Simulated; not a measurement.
# CH2S (charge +1): geometry relaxation

The run: geometry relaxation of CH2S, charge +1, multiplicity 2. Method and program: HF/6-31G*, UHF.

The geometry was optimised with HF/6-31G*.

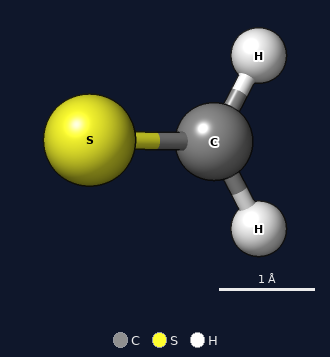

The input geometry (ball-and-stick view, seen at an oblique angle).

Input:
```yaml
crystal:
  periodic: [false, false, false]
  atoms:
    - {symbol: C, position_ang: [-0.098154, -0.034251, -0.041044]}
    - {symbol: S, position_ang: [1.304584, 0.455214, 0.545515]}
    - {symbol: H, position_ang: [-0.964807, -0.176677, 0.584298]}
    - {symbol: H, position_ang: [-0.241613, -0.244287, -1.088769]}
basis:
  gaussian:
    orbitals: "6-31G*"
total_charge: 1
magnetization:
  spin_polarized: true
  initial_magnetization: 1
hamiltonian:
  xc: hf
relax: {}
```

Launch command:
```bash
dft run run.yaml --threads 1 --pin off --max-ram 3480MiB --events-out events.jsonl --progress --plain --runs-dir runs
```

Log:
```
The last accepted step is kept in runs//last_step.txt (removed where the run ends without a failure and the disk answers)
Functional definition: HF
  name "HF"
  exchange = exact_x
  correlation = 0
403 factors; integrals over basis functions are off by at most 4.2e-4 eV
mean field evaluation 1: about -11868.3098 eV, gradient 1.4e1 eV
mean field evaluation 2: about -11868.3155 eV, gradient 1.4e1 eV
mean field evaluation 4: about -11869.6805 eV, gradient 2.4e0 eV
mean field evaluation 8: about -11869.8103 eV, gradient 4.0e-1 eV
mean field evaluation 16: about -11867.3451 eV, gradient 9.3e0 eV
mean field evaluation 32: about -11869.4451 eV, gradient 2.6e0 eV
mean field evaluation 64: about -11869.8601 eV, gradient 6.8e-5 eV
mean field -11869.86006669 eV, -436.2093117708 hartree, gradient 6.8e-5 eV, S^2 0.971522; 0 other end points of the search recorded, 0 dependent functions left out
the calculation of the forces begins
reference -11869.86006669 eV, -436.2093117708 hartree; 12, 11 occupied and 26, 27 virtual orbitals, 403 factors
relax step   1: F+E_penalty+E_count = -11869.86006669 eV  Δ(F+E_penalty+E_count) = +0.000e0 eV  max|allowed force component| = 6.725e-1 eV/Å  Δτ_max = 0.0000 Å  (87 SCF iters, accepted)
these checks for a lower state are left out or cut short: starts, cluster_reference, orbital_swaps, neighbouring_geometries, increment
403 factors; integrals over basis functions are off by at most 4.3e-4 eV
mean field -11869.86859874 eV, -436.2096253177 hartree, gradient 5.2e-5 eV, S^2 0.979323; 0 other end points of the search recorded, 0 dependent functions left out
the calculation of the forces begins
reference -11869.86859874 eV, -436.2096253177 hartree; 12, 11 occupied and 26, 27 virtual orbitals, 403 factors
relax step   2: F+E_penalty+E_count = -11869.86859874 eV  Δ(F+E_penalty+E_count) = -8.532e-3 eV  max|allowed force component| = 4.583e-1 eV/Å  Δτ_max = 0.0114 Å  (32 SCF iters, accepted)
these checks for a lower state are left out or cut short: starts, cluster_reference, orbital_swaps, neighbouring_geometries, increment
403 factors; integrals over basis functions are off by at most 4.3e-4 eV
mean field -11869.87241374 eV, -436.2097655165 hartree, gradient 5.1e-5 eV, S^2 0.993551; 0 other end points of the search recorded, 0 dependent functions left out
the calculation of the forces begins
reference -11869.87241374 eV, -436.2097655165 hartree; 12, 11 occupied and 26, 27 virtual orbitals, 403 factors
relax step   3: F+E_penalty+E_count = -11869.87241374 eV  Δ(F+E_penalty+E_count) = -3.815e-3 eV  max|allowed force component| = 3.490e-2 eV/Å  Δτ_max = 0.0107 Å  (34 SCF iters, accepted)
these checks for a lower state are left out or cut short: starts, cluster_reference, orbital_swaps, neighbouring_geometries, increment
403 factors; integrals over basis functions are off by at most 4.3e-4 eV
mean field -11869.87244661 eV, -436.2097667245 hartree, gradient 4.8e-5 eV, S^2 0.992381; 0 other end points of the search recorded, 0 dependent functions left out
the calculation of the forces begins
reference -11869.87244661 eV, -436.2097667245 hartree; 12, 11 occupied and 26, 27 virtual orbitals, 403 factors
relax step   4: F+E_penalty+E_count = -11869.87244661 eV  Δ(F+E_penalty+E_count) = -3.287e-5 eV  max|allowed force component| = 2.058e-3 eV/Å  Δτ_max = 0.0011 Å  (26 SCF iters, accepted)
403 factors; integrals over basis functions are off by at most 4.3e-4 eV
mean field evaluation 96: about -11869.8724 eV, gradient 2.8e-2 eV
mean field evaluation 128: about -11863.4953 eV, gradient 1.5e1 eV
```

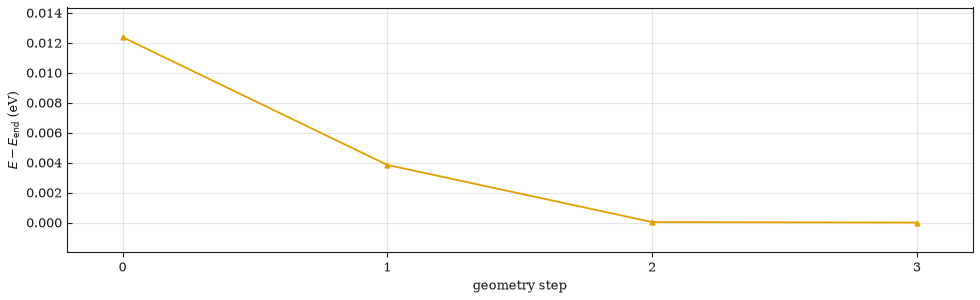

Progress of the relaxation, step by step (the first geometry is step 0 here and step 1 in the log).

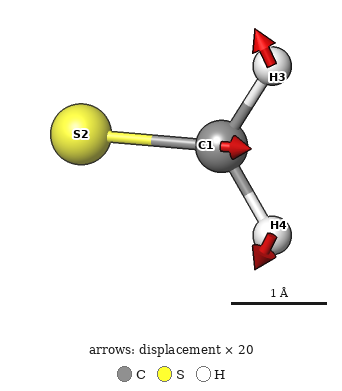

The starting structure with the displacements as red arrows, magnified 20 times (ball-and-stick view, seen at a tilt). The two geometries are laid on each other by the best rigid fit. The largest moves after the best rigid fit, 0.022 Å, are those of H3 and H4. By element the largest moves are H 0.022 Å, C 0.018 Å, S 0.003 Å. Among the contacts that change: C1–S2 1.597 → 1.612 Å. Among the angles that change: H3–C1–H4 115.5° → 119.1°. After 3 geometry steps the energy has fallen by 0.012 eV. The largest force component goes from 0.67 to 0.0021 eV/Å. (Atoms are counted from 1 in the order of the input.)

```
mean field -11869.87244661 eV, -436.2097667245 hartree, gradient 4.8e-5 eV, S^2 0.992381; 1 other end points of the search recorded, 0 dependent functions left out
the calculation of the forces begins
reference -11869.87244661 eV, -436.2097667245 hartree; 12, 11 occupied and 26, 27 virtual orbitals, 403 factors
Total energy: -11869.87244661 eV, -436.2097667245 hartree
Atom 0 at    -0.113536    -0.039625    -0.047476 Å, force    -0.002058    -0.000613    -0.000865 eV/Å
Atom 1 at     1.302144     0.454362     0.544495 Å, force     0.000841     0.000270     0.000353 eV/Å
Atom 2 at    -0.963785    -0.172827     0.606274 Å, force     0.001375     0.000100    -0.001517 eV/Å
Atom 3 at    -0.224814    -0.241912    -1.103293 Å, force    -0.000158     0.000243     0.002029 eV/Å
Dipole moment:    -0.309129    -0.107863    -0.129264 e Å
```

Trajectory as extended XYZ (Å, eV, eV/Å), 4 frames, from step=1 to step=4:
```
4
Properties=species:S:1:pos:R:3:forces:R:3 step=1 energy=-11869.86007
C    -0.0982   -0.0343   -0.0410   -0.6725  -0.2346  -0.2812
S     1.3046    0.4552    0.5455    0.4258   0.1486   0.1780
H    -0.9648   -0.1767    0.5843    0.0241   0.0523   0.2812
H    -0.2416   -0.2443   -1.0888    0.2226   0.0338  -0.1781
4
Properties=species:S:1:pos:R:3:forces:R:3 step=2 energy=-11869.86860
C    -0.1044   -0.0364   -0.0437   -0.4583  -0.1600  -0.1916
S     1.3032    0.4547    0.5449    0.2643   0.0922   0.1105
H    -0.9652   -0.1750    0.5956    0.0670   0.0367   0.1100
H    -0.2336   -0.2433   -1.0969    0.1270   0.0311  -0.0289
4
Properties=species:S:1:pos:R:3:forces:R:3 step=3 energy=-11869.87241
C    -0.1135   -0.0408   -0.0474    0.0349   0.0301   0.0139
S     1.3026    0.4548    0.5447   -0.0277  -0.0142  -0.0114
H    -0.9638   -0.1725    0.6058   -0.0093  -0.0074   0.0118
H    -0.2252   -0.2416   -1.1030    0.0020  -0.0085  -0.0143
4
Properties=species:S:1:pos:R:3:forces:R:3 step=4 energy=-11869.87245
C    -0.1135   -0.0396   -0.0475   -0.0021  -0.0006  -0.0009
S     1.3021    0.4544    0.5445    0.0008   0.0003   0.0004
H    -0.9638   -0.1728    0.6063    0.0014   0.0001  -0.0015
H    -0.2248   -0.2419   -1.1033   -0.0002   0.0002   0.0020
```

Summary:

```tsv
quantity	value
outcome	converged
total energy	−436.209767 hartree
basis functions	38
largest force	0.002 eV/Å
⟨S²⟩	0.992
SCF solution under orbital rotations	stable
hardware	1 thread of Arm Neoverse V2, 24 GiB of memory available, shared host
wall time	2 s
peak memory	0.089 GiB
```

Notes:

⟨S²⟩ is 0.99 against 0.75 for a pure state: the solution is spin-contaminated.
